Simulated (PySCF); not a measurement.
# C₃H₇FOSi: core binding energies at several levels of theory, part 3 of 4

PySCF 2.14.0. Atoms count from 0. The steps go on from the part before.

### Step 7. Core holes by ΔSCF: HF, X2C

Job settings and geometry (Å):

```
{"job": {"kind": "xps", "xc": "HF"}, "charge": 0, "multiplicity": 1}
C     -1.990688     0.238285    -0.219347
Si    -0.207685     0.641786    -0.553161
O      0.692406    -0.591336    -1.297201
C      1.536298    -0.818948    -0.160682
C      1.006943     0.208814     0.857118
F      0.428649    -0.383105     1.961030
H     -2.050982    -0.603601     0.486308
H     -2.514700    -0.037563    -1.147845
H     -2.511110     1.103091     0.221658
H     -0.053470     1.957253    -1.243514
H      1.415225    -1.842908     0.234248
H      2.595525    -0.668077    -0.432692
H      1.760972     0.933883     1.201446
```

Method: delta-SCF UKS HF, pcX-2 on the ionised atom, pcseg-1 elsewhere, spin-free X2C.

What it wrote:

```text
ground state, core basis on atom 0 (C), 154 functions
  cycle   1  E = -581.41976554  |g| = 7.43e-01
  cycle   2  E = -581.51339092  |g| = 4.79e-01
  cycle   3  E = -581.55608241  |g| = 6.93e-02
  cycle   4  E = -581.55773104  |g| = 1.71e-02
  cycle   5  E = -581.55782108  |g| = 4.91e-03
  cycle   6  E = -581.55782892  |g| = 1.47e-03
  cycle   7  E = -581.55782981  |g| = 5.27e-04
  cycle   8  E = -581.55782992  |g| = 1.18e-04
  E(ground) = -581.55782992 Eh
hole in C 1s of atom 0
  cycle   1  E = -570.33203635  |g| = 1.49e+00
  cycle   2  E = -570.69983534  |g| = 7.47e-01
  cycle   3  E = -570.88211515  |g| = 9.69e-02
  cycle   4  E = -570.88602583  |g| = 2.23e-02
  cycle   5  E = -570.88649585  |g| = 1.51e-02
  cycle   6  E = -570.88684088  |g| = 7.69e-03
  cycle   7  E = -570.88697866  |g| = 2.44e-03
  cycle   8  E = -570.88698972  |g| = 9.26e-04
  cycle   9  E = -570.88699090  |g| = 2.85e-04
  E(ion) = -570.88699090 Eh   <S^2> = 0.7829   hole on atom = 1.000   binding energy = 290.368 eV
ground state, core basis on atom 1 (Si), 165 functions
  cycle   1  E = -581.63601498  |g| = 7.69e-02
  cycle   2  E = -581.63636454  |g| = 9.48e-03
  cycle   3  E = -581.63638364  |g| = 3.00e-03
  cycle   4  E = -581.63638619  |g| = 9.18e-04
  cycle   5  E = -581.63638656  |g| = 3.31e-04
  E(ground) = -581.63638656 Eh
hole in Si 1s of atom 1
  cycle   1  E = -512.67032555  |g| = 4.32e+00
  cycle   2  E = -513.59994409  |g| = 1.02e+00
  cycle   3  E = -513.71052639  |g| = 1.25e-01
  cycle   4  E = -513.71547879  |g| = 4.96e-02
  cycle   5  E = -513.71644273  |g| = 1.06e-02
  cycle   6  E = -513.71652557  |g| = 4.09e-03
  cycle   7  E = -513.71655397  |g| = 1.95e-03
  cycle   8  E = -513.71656310  |g| = 1.10e-03
  cycle   9  E = -513.71656615  |g| = 6.01e-04
  cycle  10  E = -513.71656729  |g| = 2.45e-04
  E(ion) = -513.71656729 Eh   <S^2> = 0.7550   hole on atom = 1.000   binding energy = 1848.192 eV
hole in Si 2p of atom 1
  cycle   1  E = -577.38498225  |g| = 1.21e+00
  cycle   2  E = -577.66105930  |g| = 4.27e-01
  cycle   3  E = -577.70039025  |g| = 5.49e-02
  cycle   4  E = -577.70161951  |g| = 2.63e-02
  cycle   5  E = -577.70198231  |g| = 8.33e-03
  cycle   6  E = -577.70206269  |g| = 3.89e-03
  cycle   7  E = -577.70209376  |g| = 1.76e-03
  cycle   8  E = -577.70210072  |g| = 8.77e-04
  cycle   9  E = -577.70210227  |g| = 3.65e-04
  E(ion) = -577.70210227 Eh   <S^2> = 0.7591   hole on atom = 1.002   binding energy = 107.057 eV
  2p3/2 = 106.868 eV   2p1/2 = 107.463 eV
ground state, core basis on atom 2 (O), 154 functions
  cycle   1  E = -581.59430625  |g| = 3.87e-02
  cycle   2  E = -581.59446639  |g| = 9.28e-03
  cycle   3  E = -581.59448046  |g| = 5.06e-03
  cycle   4  E = -581.59448502  |g| = 7.15e-04
  cycle   5  E = -581.59448525  |g| = 2.85e-04
  E(ground) = -581.59448525 Eh
hole in O 1s of atom 2
  cycle   1  E = -561.03676565  |g| = 2.21e+00
  cycle   2  E = -561.54811118  |g| = 1.20e+00
  cycle   3  E = -561.85921241  |g| = 1.10e-01
  cycle   4  E = -561.86272871  |g| = 2.25e-02
  cycle   5  E = -561.86311044  |g| = 1.23e-02
  cycle   6  E = -561.86327930  |g| = 4.65e-03
  cycle   7  E = -561.86330932  |g| = 1.58e-03
  cycle   8  E = -561.86331167  |g| = 6.91e-04
  cycle   9  E = -561.86331217  |g| = 2.35e-04
  E(ion) = -561.86331217 Eh   <S^2> = 0.7705   hole on atom = 1.000   binding energy = 536.913 eV
ground state, core basis on atom 3 (C), 154 functions
  cycle   1  E = -581.56378950  |g| = 5.39e-02
  cycle   2  E = -581.56409467  |g| = 3.34e-02
  cycle   3  E = -581.56429265  |g| = 3.99e-03
  cycle   4  E = -581.56429689  |g| = 5.95e-04
  cycle   5  E = -581.56429709  |g| = 2.48e-04
  E(ground) = -581.56429709 Eh
hole in C 1s of atom 3
  cycle   1  E = -570.26774980  |g| = 1.49e+00
  cycle   2  E = -570.59349799  |g| = 8.34e-01
  cycle   3  E = -570.81303936  |g| = 1.41e-01
  cycle   4  E = -570.82063078  |g| = 4.54e-02
  cycle   5  E = -570.82173544  |g| = 2.01e-02
  cycle   6  E = -570.82241879  |g| = 1.28e-02
  cycle   7  E = -570.82292776  |g| = 5.75e-03
  cycle   8  E = -570.82303067  |g| = 2.38e-03
  cycle   9  E = -570.82304449  |g| = 1.18e-03
  cycle  10  E = -570.82304768  |g| = 5.95e-04
  cycle  11  E = -570.82304848  |g| = 2.77e-04
  E(ion) = -570.82304848 Eh   <S^2> = 0.8058   hole on atom = 1.000   binding energy = 292.284 eV
ground state, core basis on atom 4 (C), 154 functions
  cycle   1  E = -581.56726321  |g| = 3.47e-02
  cycle   2  E = -581.56743526  |g| = 7.08e-03
  cycle   3  E = -581.56744643  |g| = 3.62e-03
  cycle   4  E = -581.56744929  |g| = 7.25e-04
  cycle   5  E = -581.56744951  |g| = 3.18e-04
  E(ground) = -581.56744951 Eh
hole in C 1s of atom 4
  cycle   1  E = -570.26262932  |g| = 1.49e+00
  cycle   2  E = -570.58560280  |g| = 8.57e-01
  cycle   3  E = -570.81490836  |g| = 1.55e-01
  cycle   4  E = -570.82345800  |g| = 4.95e-02
  cycle   5  E = -570.82463031  |g| = 1.88e-02
  cycle   6  E = -570.82522579  |g| = 1.18e-02
  cycle   7  E = -570.82558527  |g| = 6.60e-03
  cycle   8  E = -570.82569633  |g| = 3.20e-03
  cycle   9  E = -570.82572109  |g| = 1.69e-03
  cycle  10  E = -570.82572723  |g| = 9.39e-04
  cycle  11  E = -570.82572951  |g| = 3.50e-04
  E(ion) = -570.82572951 Eh   <S^2> = 0.7996   hole on atom = 1.000   binding energy = 292.297 eV
ground state, core basis on atom 5 (F), 154 functions
  cycle   1  E = -581.61242850  |g| = 4.05e-02
  cycle   2  E = -581.61254944  |g| = 1.09e-02
  cycle   3  E = -581.61256712  |g| = 5.43e-03
  cycle   4  E = -581.61257189  |g| = 7.81e-04
  cycle   5  E = -581.61257222  |g| = 2.84e-04
  E(ground) = -581.61257222 Eh
hole in F 1s of atom 5
  cycle   1  E = -555.30540706  |g| = 2.56e+00
  cycle   2  E = -555.97450357  |g| = 1.18e+00
  cycle   3  E = -556.20128480  |g| = 8.52e-02
  cycle   4  E = -556.20327617  |g| = 2.03e-02
  cycle   5  E = -556.20351400  |g| = 1.08e-02
  cycle   6  E = -556.20358777  |g| = 3.77e-03
  cycle   7  E = -556.20359801  |g| = 1.37e-03
  cycle   8  E = -556.20359967  |g| = 5.30e-04
  cycle   9  E = -556.20360012  |g| = 1.96e-04
  E(ion) = -556.20360012 Eh   <S^2> = 0.7618   hole on atom = 1.000   binding energy = 691.413 eV
```

It took 43 s on 1 thread of Intel Xeon Platinum 8259CL at 2.50GHz, shared host; peak memory 0.64 GiB.

Binding energies by hole, beside the orbital energy of the ground state; the difference holds orbital relaxation and, for a density functional, its self-interaction error:

| hole | stands for | environment | ΔSCF (eV; 2p as the shell's mean) | −ε (eV) | ⟨S²⟩ |
| --- | --- | --- | --- | --- | --- |
| C1s on C0 | C0 | methyl carbon bonded to Si | 290.37 | 305.5 | 0.783 |
| Si1s on Si1 | Si1 | silicon bonded to 2 C, O, H, in a 4-membered ring | 1848.19 | 1876.7 | 0.755 |
| Si2p on Si1 | Si1 | silicon bonded to 2 C, O, H, in a 4-membered ring | 107.07 | 115.7 | 0.759 |
| O1s on O2 | O2 | oxygen bonded to C, Si, in a 4-membered ring | 536.91 | 559.4 | 0.770 |
| C1s on C3 | C3 | sp3 CH2 bonded to O | 292.28 | 307.4 | 0.806 |
| C1s on C4 | C4 | sp3 CH bonded to F and Si | 292.30 | 307.6 | 0.800 |
| F1s on F5 | F5 | fluorine on an sp3 carbon | 691.41 | 715.9 | 0.762 |

With the spin-orbit splitting: Si1 2p3/2 106.87, 2p1/2 107.46 eV. The table gives each 2p level as the mean over the whole 2p shell (two parts 2p3/2, one part 2p1/2), which differs a little from the single hole in the log.

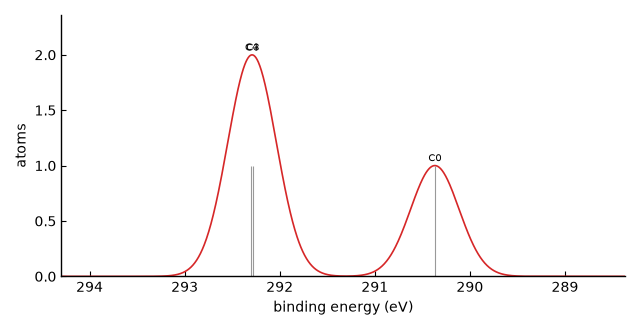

The C1s photoelectron lines, weighted by the number of atoms. Lines are broadened to a width of 0.60 eV (Gaussian).

### Step 8. Core-electron binding energies: SCAN, X2C

Settings changed since step 7:

```diff
@@ -1,2 +1,2 @@
-{"job": {"kind": "xps", "xc": "HF"}, "charge": 0, "multiplicity": 1}
+{"job": {"kind": "xps", "basis": "pcX-1"}, "charge": 0, "multiplicity": 1}
 C     -1.990688     0.238285    -0.219347
```

Level: delta-SCF UKS SCAN, pcX-1 on the ionised atom, pcseg-1 elsewhere, spin-free X2C.

What it wrote:

```text
ground state, core basis on atom 0 (C), 133 functions
  cycle   1  E = -583.51194858  |g| = 7.95e-01
  cycle   2  E = -583.19008856  |g| = 1.49e+00
  cycle   3  E = -583.62924308  |g| = 2.04e-01
  cycle   4  E = -583.63754654  |g| = 6.74e-02
  cycle   5  E = -583.63847262  |g| = 1.96e-02
  cycle   6  E = -583.63853748  |g| = 8.55e-03
  cycle   7  E = -583.63854845  |g| = 1.24e-03
  cycle   8  E = -583.63854947  |g| = 3.28e-04
  E(ground) = -583.67742762 Eh
hole in C 1s of atom 0
  cycle   1  E = -572.40135022  |g| = 1.50e+00
  cycle   2  E = -571.82155175  |g| = 1.72e+00
  cycle   3  E = -572.90470318  |g| = 3.77e-01
  cycle   4  E = -572.92761329  |g| = 3.01e-01
  cycle   5  E = -572.96284886  |g| = 6.17e-02
  cycle   6  E = -572.96408023  |g| = 2.44e-02
  cycle   7  E = -572.96438602  |g| = 4.53e-03
  cycle   8  E = -572.96439632  |g| = 3.00e-03
  cycle   9  E = -572.96440033  |g| = 1.11e-03
  cycle  10  E = -572.96440101  |g| = 4.07e-04
  E(ion) = -573.00181528 Eh   <S^2> = 0.7665   hole on atom = 1.000   binding energy = 290.498 eV
ground state, core basis on atom 1 (Si), 145 functions
  cycle   1  E = -583.73754766  |g| = 1.83e-01
  cycle   2  E = -583.73734842  |g| = 5.29e-02
  cycle   3  E = -583.73726393  |g| = 5.22e-02
  cycle   4  E = -583.73795727  |g| = 9.05e-03
  cycle   5  E = -583.73796544  |g| = 4.26e-03
  cycle   6  E = -583.73796926  |g| = 2.94e-04
  E(ground) = -583.73442724 Eh
hole in Si 1s of atom 1
  cycle   1  E = -514.78925048  |g| = 4.35e+00
  cycle   2  E = -514.80074525  |g| = 2.19e+00
  cycle   3  E = -515.34849300  |g| = 9.93e-01
  cycle   4  E = -515.77600472  |g| = 4.32e-01
  cycle   5  E = -515.82732564  |g| = 1.94e-01
  cycle   6  E = -515.84355591  |g| = 4.86e-02
  cycle   7  E = -515.84423692  |g| = 2.64e-02
  cycle   8  E = -515.84447216  |g| = 6.29e-03
  cycle   9  E = -515.84448935  |g| = 2.12e-03
  cycle  10  E = -515.84449237  |g| = 4.04e-04
  E(ion) = -515.84912005 Eh   <S^2> = 0.7524   hole on atom = 1.000   binding energy = 1847.253 eV
hole in Si 2p of atom 1
  cycle   1  E = -579.44660790  |g| = 1.23e+00
  cycle   2  E = -579.24564116  |g| = 1.18e+00
  cycle   3  E = -579.68962377  |g| = 4.13e-01
  cycle   4  E = -579.75801499  |g| = 1.53e-01
  cycle   5  E = -579.76456910  |g| = 6.64e-02
  cycle   6  E = -579.76646708  |g| = 2.31e-02
  cycle   7  E = -579.76666509  |g| = 5.65e-03
  cycle   8  E = -579.76667382  |g| = 2.91e-03
  cycle   9  E = -579.76667677  |g| = 4.08e-04
  E(ion) = -579.77435655 Eh   <S^2> = 0.7520   hole on atom = 1.002   binding energy = 107.759 eV
  2p3/2 = 107.508 eV   2p1/2 = 108.131 eV
ground state, core basis on atom 2 (O), 133 functions
  cycle   1  E = -583.64247984  |g| = 3.78e-02
  cycle   2  E = -583.64249148  |g| = 3.04e-02
  cycle   3  E = -583.64276044  |g| = 7.90e-03
  cycle   4  E = -583.64276996  |g| = 4.37e-03
  cycle   5  E = -583.64277244  |g| = 5.82e-04
  cycle   6  E = -583.64277185  |g| = 2.38e-04
  E(ground) = -583.67854116 Eh
hole in O 1s of atom 2
  cycle   1  E = -563.05695310  |g| = 2.22e+00
  cycle   2  E = -562.39352043  |g| = 2.29e+00
  cycle   3  E = -563.78968635  |g| = 5.02e-01
  cycle   4  E = -563.85166718  |g| = 2.56e-01
  cycle   5  E = -563.87638768  |g| = 7.98e-02
  cycle   6  E = -563.87818596  |g| = 2.70e-02
  cycle   7  E = -563.87848402  |g| = 6.09e-03
  cycle   8  E = -563.87850060  |g| = 1.27e-03
  cycle   9  E = -563.87850145  |g| = 5.30e-04
  cycle  10  E = -563.87850162  |g| = 2.60e-04
  E(ion) = -563.91540281 Eh   <S^2> = 0.7625   hole on atom = 1.000   binding energy = 537.782 eV
ground state, core basis on atom 3 (C), 133 functions
  cycle   1  E = -583.63903657  |g| = 3.79e-02
  cycle   2  E = -583.63864193  |g| = 5.53e-02
  cycle   3  E = -583.63929507  |g| = 9.42e-03
  cycle   4  E = -583.63930575  |g| = 5.39e-03
  cycle   5  E = -583.63931210  |g| = 5.46e-04
  cycle   6  E = -583.63931333  |g| = 2.16e-04
  E(ground) = -583.67768016 Eh
hole in C 1s of atom 3
  cycle   1  E = -572.33819215  |g| = 1.50e+00
  cycle   2  E = -570.67908068  |g| = 2.23e+00
  cycle   3  E = -572.73825002  |g| = 5.89e-01
  cycle   4  E = -572.83732012  |g| = 3.92e-01
  cycle   5  E = -572.89163021  |g| = 1.13e-01
  cycle   6  E = -572.89597634  |g| = 3.59e-02
  cycle   7  E = -572.89661577  |g| = 1.20e-02
  cycle   8  E = -572.89670647  |g| = 7.09e-03
  cycle   9  E = -572.89673761  |g| = 3.79e-03
  cycle  10  E = -572.89675022  |g| = 1.64e-03
  cycle  11  E = -572.89675280  |g| = 5.57e-04
  cycle  12  E = -572.89675242  |g| = 1.66e-04
  E(ion) = -572.93401220 Eh   <S^2> = 0.7753   hole on atom = 1.000   binding energy = 292.350 eV
ground state, core basis on atom 4 (C), 133 functions
  cycle   1  E = -583.63861318  |g| = 4.75e-02
  cycle   2  E = -583.63816073  |g| = 6.30e-02
  cycle   3  E = -583.63910137  |g| = 4.55e-03
  cycle   4  E = -583.63910149  |g| = 3.99e-03
  cycle   5  E = -583.63910498  |g| = 7.03e-04
  cycle   6  E = -583.63910697  |g| = 1.57e-04
  E(ground) = -583.67757109 Eh
hole in C 1s of atom 4
  cycle   1  E = -572.32831046  |g| = 1.51e+00
  cycle   2  E = -569.15248466  |g| = 2.74e+00
  cycle   3  E = -572.45500529  |g| = 1.04e+00
  cycle   4  E = -572.82017257  |g| = 4.44e-01
  cycle   5  E = -572.88797198  |g| = 1.41e-01
  cycle   6  E = -572.89389448  |g| = 5.39e-02
  cycle   7  E = -572.89508843  |g| = 1.32e-02
  cycle   8  E = -572.89514726  |g| = 7.00e-03
  cycle   9  E = -572.89517176  |g| = 2.12e-03
  cycle  10  E = -572.89517722  |g| = 1.11e-03
  cycle  11  E = -572.89517782  |g| = 4.62e-04
  E(ion) = -572.93374381 Eh   <S^2> = 0.7731   hole on atom = 1.000   binding energy = 292.354 eV
ground state, core basis on atom 5 (F), 133 functions
  cycle   1  E = -583.63568011  |g| = 4.63e-02
  cycle   2  E = -583.63534910  |g| = 4.95e-02
  cycle   3  E = -583.63596481  |g| = 1.14e-02
  cycle   4  E = -583.63598857  |g| = 6.29e-03
  cycle   5  E = -583.63599269  |g| = 7.78e-04
  cycle   6  E = -583.63599517  |g| = 3.18e-04
  E(ground) = -583.67643838 Eh
hole in F 1s of atom 5
  cycle   1  E = -557.30766068  |g| = 2.57e+00
  cycle   2  E = -556.05355695  |g| = 2.54e+00
  cycle   3  E = -557.51732525  |g| = 1.16e+00
  cycle   4  E = -558.12137069  |g| = 4.22e-01
  cycle   5  E = -558.16597502  |g| = 2.09e-01
  cycle   6  E = -558.18280092  |g| = 5.66e-02
  cycle   7  E = -558.18418323  |g| = 7.02e-03
  cycle   8  E = -558.18420384  |g| = 3.64e-03
  cycle   9  E = -558.18421054  |g| = 8.83e-04
  cycle  10  E = -558.18421137  |g| = 2.35e-04
  E(ion) = -558.23024164 Eh   <S^2> = 0.7566   hole on atom = 1.000   binding energy = 692.426 eV
```

Wall time 58 s (1 thread of Intel Xeon Platinum 8259CL at 2.50GHz, shared host); peak memory 0.56 GiB.

The holes in one table. −ε is the ground-state orbital energy:

| hole | stands for | environment | ΔSCF (eV; 2p as the shell's mean) | −ε (eV) | ⟨S²⟩ |
| --- | --- | --- | --- | --- | --- |
| C1s on C0 | C0 | methyl carbon bonded to Si | 290.50 | 273.4 | 0.766 |
| Si1s on Si1 | Si1 | silicon bonded to 2 C, O, H, in a 4-membered ring | 1847.25 | 1794.0 | 0.752 |
| Si2p on Si1 | Si1 | silicon bonded to 2 C, O, H, in a 4-membered ring | 107.72 | 96.8 | 0.752 |
| O1s on O2 | O2 | oxygen bonded to C, Si, in a 4-membered ring | 537.78 | 516.1 | 0.762 |
| C1s on C3 | C3 | sp3 CH2 bonded to O | 292.35 | 275.1 | 0.775 |
| C1s on C4 | C4 | sp3 CH bonded to F and Si | 292.35 | 275.4 | 0.773 |
| F1s on F5 | F5 | fluorine on an sp3 carbon | 692.43 | 665.9 | 0.757 |

With the spin-orbit splitting: Si1 2p3/2 107.51, 2p1/2 108.13 eV. The table gives each 2p level as the mean over the whole 2p shell (two parts 2p3/2, one part 2p1/2), which differs a little from the single hole in the log.

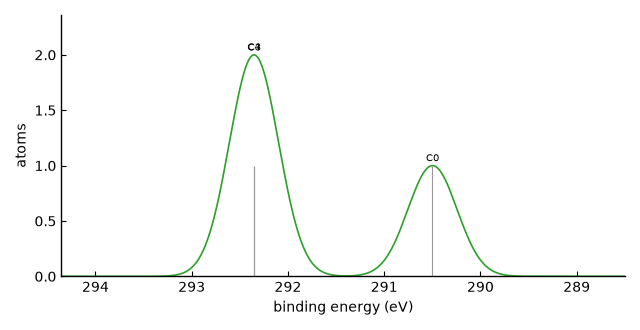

The C1s photoelectron lines, weighted by the number of atoms. Lines are broadened to a width of 0.60 eV (Gaussian).

(Continued in part 4 of 4.)
